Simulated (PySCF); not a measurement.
## NMR shielding calculation, with input and output: C2H7B2O3PS

The run: NMR shielding calculation of C2H7B2O3PS. Method and program: GIAO PBE0/pcSseg-1 NMR shielding, non-relativistic, gas phase (PySCF 2.14.0).

The geometry comes from this level: GFN2-xTB, proton held. Figures and captions count atoms from 1; the log counts them from 0 in places.

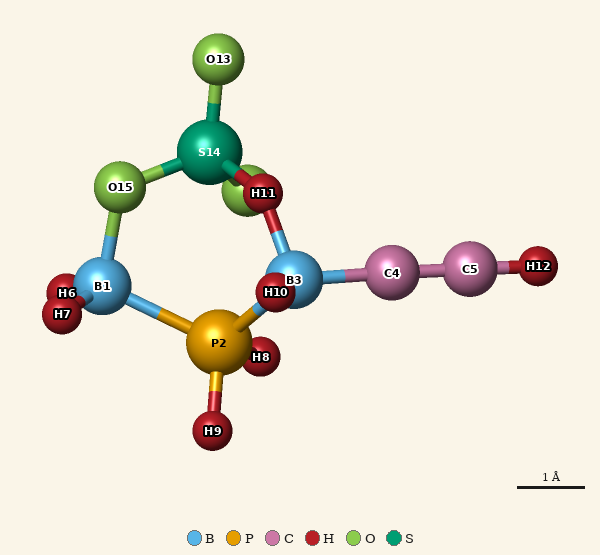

*The structure (ball-and-stick view, seen on its broad side; atoms are numbered from 1 in the order of the input).*

## Input file
```
{"job": {"kind": "nmr", "xc": "PBE0", "basis": "pcSseg-1", "pop": false, "iso": false}, "charge": 0, "multiplicity": 1, "parts": [{"atoms": "0-11", "charge": 0, "multiplicity": 1}, {"atoms": "12-15", "charge": 0, "multiplicity": 1}]}
B     -1.279350     0.159090     1.747200
P     -0.304300     0.479770     0.090910
B      0.963040    -0.931370    -0.138110
C      2.283050    -0.552240    -0.790720
C      3.314420    -0.255940    -1.336080
H     -1.634610     1.171650     2.245100
H     -2.142440    -0.619530     1.511900
H      0.258830     1.724890    -0.101520
H     -1.176010     0.480380    -0.992110
H      0.471580    -1.966440    -0.430440
H      1.322420    -1.143160     1.188830
H      4.212580     0.004880    -1.816860
O      1.998620    -0.971250     3.356220
S      1.157940    -0.332720     2.411300
O     -0.288750    -0.559830     2.669930
O      1.474720     0.980250     1.949070
```

The first line tells a small driver script what to run in PySCF; the rest is the geometry in Å.

Run as:
```bash
OMP_NUM_THREADS=1 python <driver script> task.json out
```

## What the program printed
```
coarse grid: 15192 points
cycle   1  E = -1094.0717584790  dE =  2.400e+00  |g| = 1.232e+00  |ddm| = 4.022e+00
cycle   2  E = -1093.4979851113  dE =  5.738e-01  |g| = 2.169e+00  |ddm| = 2.882e+00
cycle   3  E = -1094.3442343891  dE = -8.462e-01  |g| = 2.341e-01  |ddm| = 2.039e+00
cycle   4  E = -1094.3534835951  dE = -9.249e-03  |g| = 1.355e-01  |ddm| = 3.206e-01
cycle   5  E = -1094.3568988548  dE = -3.415e-03  |g| = 3.958e-02  |ddm| = 1.059e-01
cycle   6  E = -1094.3572520789  dE = -3.532e-04  |g| = 1.473e-02  |ddm| = 4.085e-02
cycle   7  E = -1094.3573017823  dE = -4.970e-05  |g| = 4.142e-03  |ddm| = 1.346e-02
cycle   8  E = -1094.3573055516  dE = -3.769e-06  |g| = 8.395e-04  |ddm| = 4.392e-03
final grid: 139736 points
cycle   9  E = -1094.4426525618  dE = -4.638e-05  |g| = 1.112e-02  |ddm| = 4.112e-02
cycle  10  E = -1094.4426295246  dE =  2.304e-05  |g| = 1.517e-02  |ddm| = 2.617e-02
cycle  11  E = -1094.4426783351  dE = -4.881e-05  |g| = 2.524e-03  |ddm| = 1.652e-02
cycle  12  E = -1094.4426796035  dE = -1.268e-06  |g| = 6.261e-04  |ddm| = 2.360e-03
cycle  13  E = -1094.4426796837  dE = -8.013e-08  |g| = 2.697e-04  |ddm| = 6.631e-04
cycle  14  E = -1094.4426797009  dE = -1.722e-08  |g| = 6.025e-05  |ddm| = 2.236e-04
cycle  15  E = -1094.4426797017  dE = -7.817e-10  |g| = 2.442e-05  |ddm| = 8.256e-05
```

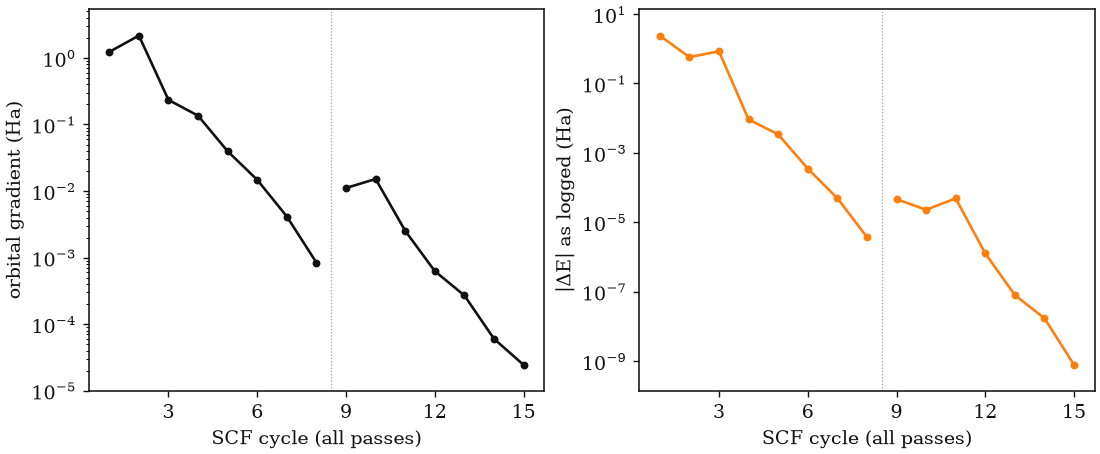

*Convergence of the self-consistent field: orbital gradient and size of the energy change against the SCF cycle. The dotted line marks the change from a coarse to the final integration grid.*

The first 8 cycles use a coarse grid, the final grid takes over at cycle 9, and the field converges after 15 cycles in all.

```
converged SCF energy = -1094.4426797017

GIAO shielding tensors (ppm)
atom      isotropic    diamagn.    paramagn.     s11        s22        s33       span
  0 B      119.846     190.649     -70.803    102.124    114.038    143.375     41.251
  1 P      451.530     971.489    -519.959    382.318    468.556    503.716    121.398
  2 B       90.715     194.163    -103.449     52.425     79.659    140.060     87.634
  3 C       92.227     257.881    -165.654     -8.383     -3.836    288.900    297.283
  4 C       64.577     261.149    -196.572      0.064     17.410    176.256    176.192
  5 H       28.195      29.590      -1.395     24.454     27.449     32.683      8.229
  6 H       28.609      29.644      -1.035     24.430     28.096     33.300      8.869
  7 H       27.544      32.647      -5.103     23.294     25.630     33.707     10.413
  8 H       27.762      31.648      -3.886     23.229     24.416     35.641     12.411
  9 H       27.195      29.152      -1.958     25.375     25.729     30.480      5.105
 10 H       26.542      30.951      -4.408     22.470     22.915     34.242     11.773
 11 H       28.074      33.466      -5.393     24.596     24.792     34.832     10.236
 12 O       62.388     392.337    -329.949    -22.604     81.948    127.819    150.423
 13 S      167.943    1053.710    -885.767     52.039    109.702    342.089    290.050
 14 O      148.853     397.575    -248.722      8.467    155.980    282.111    273.643
 15 O       56.780     405.643    -348.863    -25.536     79.982    115.895    141.431
```

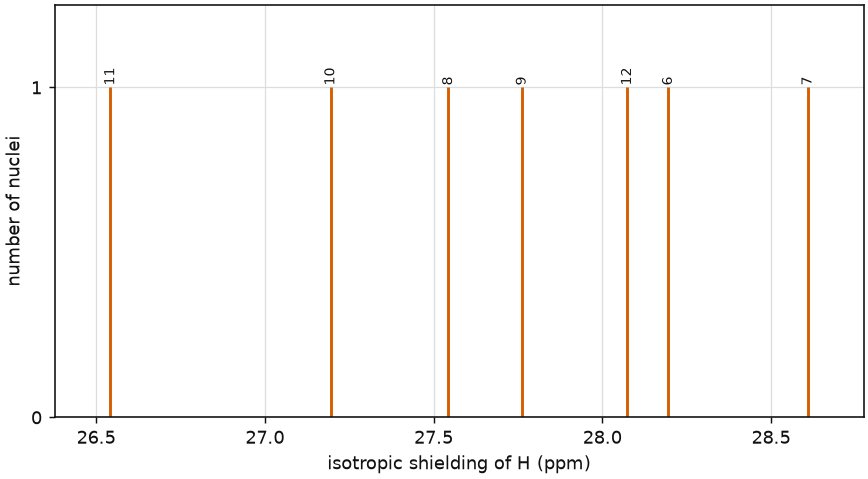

*Isotropic shieldings of the hydrogen nuclei in this fixed geometry, labelled by atom number; shielding grows to the right, so chemical shift grows to the left.*

The least shielded is H11 (26.5 ppm), the most shielded H7 (28.6 ppm).

## Key numbers

```csv
quantity,value
outcome,converged
total energy,−1094.442680 hartree
HOMO,−8.25 eV
LUMO,−3.13 eV
dipole moment,3.81 D
"isotropic shielding, B",90.7 to 119.8 ppm
"isotropic shielding, P",451.5 ppm
"isotropic shielding, C",64.6 to 92.2 ppm
"isotropic shielding, H",26.5 to 28.6 ppm
"isotropic shielding, O",56.8 to 148.9 ppm
hardware,"1 CPU thread, shared host"
wall time,30 s
peak memory,0.91 GiB
```

Hardware used: one thread of Arm Neoverse V1. The machine was shared with other jobs.
